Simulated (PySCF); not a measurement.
**BClF2: geometry relaxation**

System: BClF2 (Difluorochloroborane), SMILES FB(F)Cl.
Method: PBE0-D3(BJ)/def2-SVP geometry optimisation, gas phase (PySCF 2.14.0).

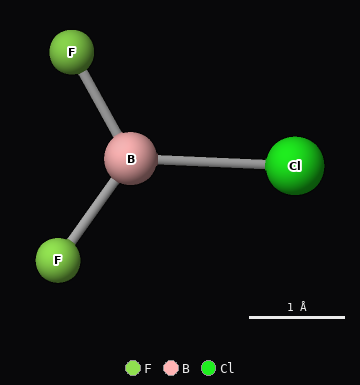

**Figure 1.** The structure as given in the input (ball-and-stick view, seen on its broad side).

Input
```
{"job": {"xc": "PBE0", "basis": "def2-SVP", "d3": "d3bj", "grid": 1, "shake": 0.01, "kind": "geom"}, "charge": 0, "multiplicity": 1}
F     -0.740030     1.094580    -0.000870
B     -0.077790    -0.002770    -0.007840
F     -0.799700    -1.106940    -0.009370
Cl     1.655520    -0.010250    -0.014920
```

The first line tells a small driver script what to run in PySCF; the rest is the geometry in Å.

Launch command:
```bash
OMP_NUM_THREADS=1 python <driver script> task.json out
```

Output
```
step   0  E = -684.20882208  max force = 0.030920
step   1  E = -684.20967470  max force = 0.012885
step   2  E = -684.21034007  max force = 0.005029
step   3  E = -684.21037819  max force = 0.000737
step   4  E = -684.21037928  max force = 0.000253
optimisation converged
```

Trajectory as extended XYZ (Å, eV, eV/Å), 5 frames, from step=0 to step=4
```
4
Properties=species:S:1:pos:R:3:forces:R:3 step=0 energy=-18618.27038
F    -0.7400    1.0946   -0.0009   -0.5529   1.5900   0.0113
B    -0.0778   -0.0028   -0.0078   -0.1120  -1.3149  -0.0061
F    -0.7997   -1.1069   -0.0094    0.4853  -0.1586  -0.0033
Cl    1.6555   -0.0103   -0.0149    0.1797  -0.1165  -0.0018
4
Properties=species:S:1:pos:R:3:forces:R:3 step=1 energy=-18618.29358
F    -0.7355    1.1454    0.0826    0.0217  -0.4465  -0.1321
B    -0.1020   -0.0100    0.0217    0.4288   0.6626   0.2337
F    -0.5210   -1.0226    0.7280   -0.3089  -0.2031   0.0128
Cl    1.3985   -0.1375   -0.8646   -0.1415  -0.0130  -0.1144
4
Properties=species:S:1:pos:R:3:forces:R:3 step=2 energy=-18618.31168
F    -0.7418    1.1352    0.0768    0.0775  -0.1548  -0.0245
B    -0.0810   -0.0004    0.0440    0.0774   0.2586  -0.0391
F    -0.5345   -1.0218    0.7222   -0.0748  -0.1067   0.0376
Cl    1.3973   -0.1376   -0.8752   -0.0801   0.0029   0.0260
4
Properties=species:S:1:pos:R:3:forces:R:3 step=3 energy=-18618.31272
F    -0.7406    1.1326    0.0740    0.0135  -0.0154   0.0123
B    -0.0772    0.0021    0.0479   -0.0057   0.0379  -0.0268
F    -0.5367   -1.0231    0.7217   -0.0113  -0.0135   0.0047
Cl    1.3945   -0.1363   -0.8758    0.0035  -0.0090   0.0098
4
Properties=species:S:1:pos:R:3:forces:R:3 step=4 energy=-18618.31275
F    -0.7409    1.1319    0.0749    0.0081   0.0130  -0.0011
B    -0.0771    0.0022    0.0467   -0.0082   0.0059   0.0058
F    -0.5371   -1.0223    0.7220    0.0010  -0.0114  -0.0113
Cl    1.3951   -0.1365   -0.8759   -0.0009  -0.0075   0.0066
```

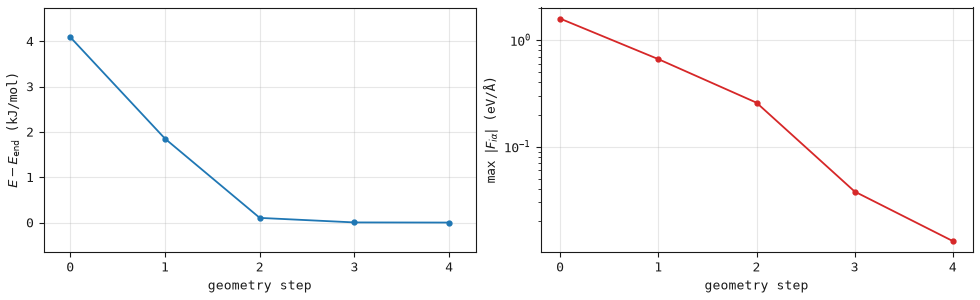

**Figure 2.** Progress of the relaxation, step by step (steps are counted from 0).

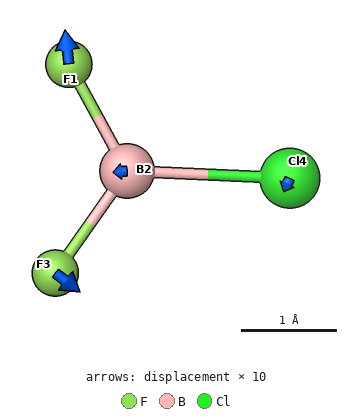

**Figure 3.** The starting structure with the displacements as blue arrows, magnified 10 times (ball-and-stick view, seen at a tilt). The two geometries are laid on each other by the best rigid fit. The largest move after the best rigid fit is that of F1, 0.038 Å. By element the largest moves are F 0.038 Å, Cl 0.017 Å, B 0.016 Å. Distances before and after: F1–B2 1.282 → 1.311 Å, B2–Cl4 1.733 → 1.743 Å, B2–F3 1.319 → 1.310 Å. Among the angles that change: F1–B2–F3 115.7° → 119.0°, F3–B2–Cl4 122.9° → 120.5°. Over 4 geometry steps the energy falls by 4.09 kJ/mol. The largest force component goes from 1.6 to 0.013 eV/Å. (Atoms are counted from 1 in the order of the input.)

Results in brief

| quantity | value |
| --- | --- |
| outcome | converged |
| total energy | −684.210379 hartree |
| dipole moment | 0.20 D |
| point group | C2v |
| hardware | 1 CPU thread, shared host |
| wall time | 8.9 s |
| peak memory | 0.28 GiB |

Hardware: one thread of AMD EPYC. The machine was shared with other jobs.
